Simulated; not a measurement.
# Sb₂Se₃ quintuple layer monolayer: electron bands in an electric field

Sb₂Se₃ quintuple layer monolayer, a = 4.007 Å in the plane. A PBE calculation by the program (a plane-wave cutoff of 420 eV and 12 × 12 × 1 k-points). The field stands at right angles to the layer. Each panel has its zero at its own valence-band top.

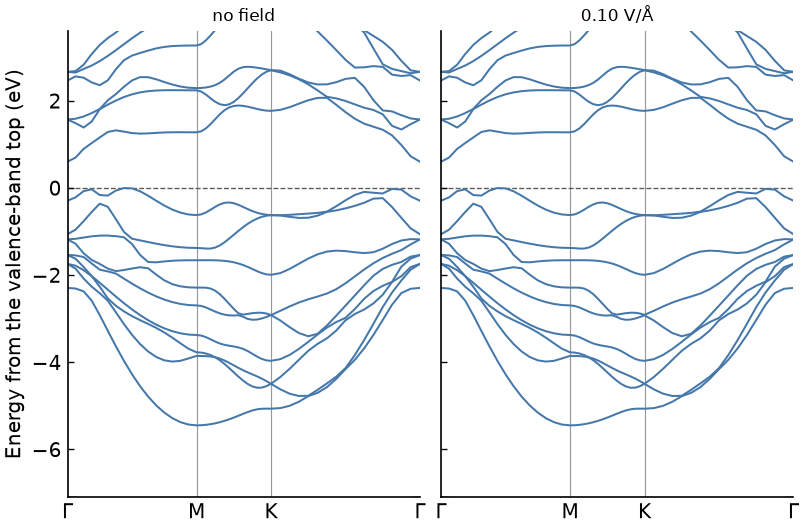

| field | gap on the path (eV) | smallest vertical gap (eV) | valence top | conduction bottom |
| --- | --- | --- | --- | --- |
| no field | 0.60 | 0.90 | between Γ and M (about 44 % of the way from Γ) | Γ |
| 0.10 V/Å | 0.60 | 0.90 | between Γ and M (about 44 % of the way from Γ) | Γ |

The gap on this path changes by less than 0.01 eV. Spin–orbit coupling is left out.

What the underlying runs cost (PBE-D3(BJ), Sb2Se3, 5 atoms, k-mesh 12×12×1, cutoff 420 eV), all on 2 threads of Arm Neoverse V1, shared host:

| run | wall time |
| --- | --- |
| SCF, bands and DOS | 43 s |
| SCF and bands | 45 s |
